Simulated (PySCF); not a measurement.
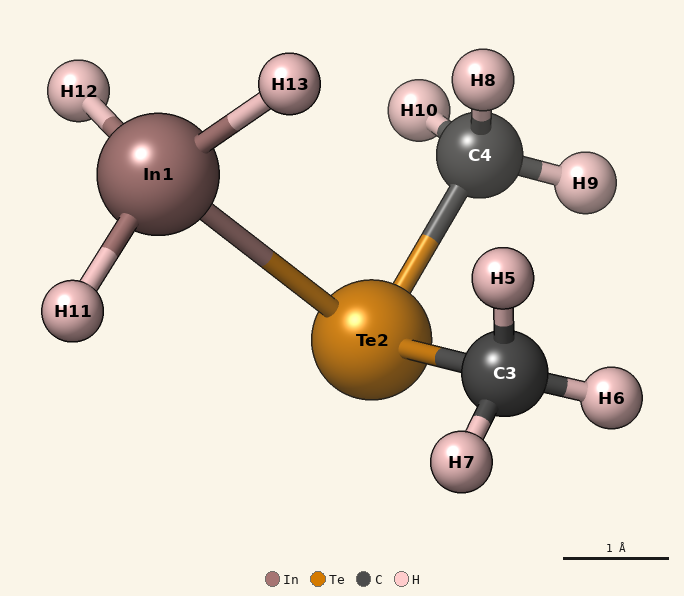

The view is orthographic, and the bar gives the scale. The geometry was computed by an optimisation with PBE0-D3(BJ)/def2-SVP. No frequency run is at hand to confirm it as a minimum.

Write Cartesian coordinates in Å in the frame of the picture: x to the right, y up, z towards the viewer, origin at the mean of the atomic positions.

```xyz
13
C2H9InTe
In  -2.17   0.57   0.69
Te  -0.14  -1.01  -0.86
C    1.13  -1.33   0.84
C    0.89   0.75  -1.52
H    1.11  -0.42   1.46
H    2.15  -1.56   0.50
H    0.72  -2.18   1.40
H    0.93   1.47  -0.69
H    1.90   0.49  -1.86
H    0.31   1.18  -2.35
H   -2.99  -0.74   1.50
H   -2.93   1.36  -0.66
H   -0.92   1.43   1.56
```

Time and hardware: the PBE0-D3(BJ)/def2-SVP geometry optimisation behind this (13 atoms in its input) took 2.8 min on one thread of Arm Neoverse N1, with a peak memory of 0.48 GiB. The host was shared, so the time is rough.
